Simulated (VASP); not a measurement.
# Density of states by layer: Ir(110)

A slab of 7 layers with Ir(110) faces, not relaxed. Calculated in VASP with the PBE functional (a plane-wave cutoff of 350 eV and 7 × 9 × 1 k-points). The map gives each layer's density of states an atom. Energies come in steps of 0.2 eV.

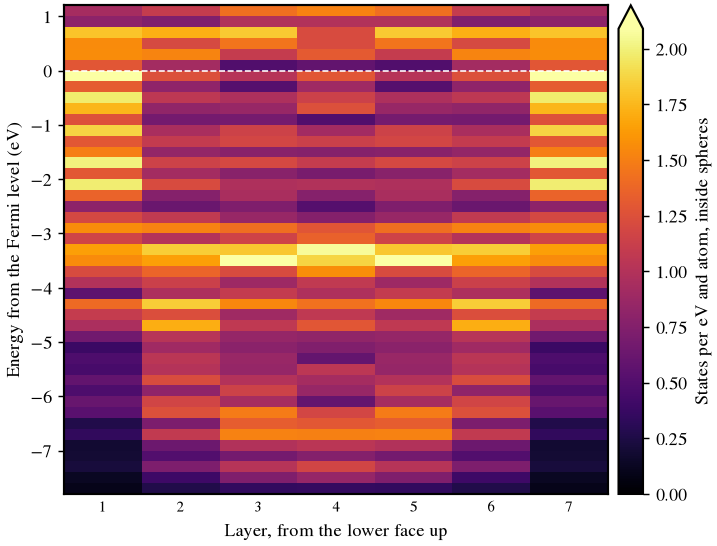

On average between −2 and 0 eV the outermost layers have 1.7 states per eV and atom, the middle layer 0.97. Between 0 and 1 eV the outermost layers have 1.4 states per eV and atom on average, the middle layer 1.1. The clean Ir(110) surface reconstructs in reality, which this small cell leaves out. Spin–orbit coupling is left out.

Measured cost: 38 s on 4 MPI ranks of AMD EPYC 7R43 (Zen 3), shared host (VASP, SCF, PBE, Ir, 7 atoms, k-mesh 7×9×1, cutoff 350 eV).
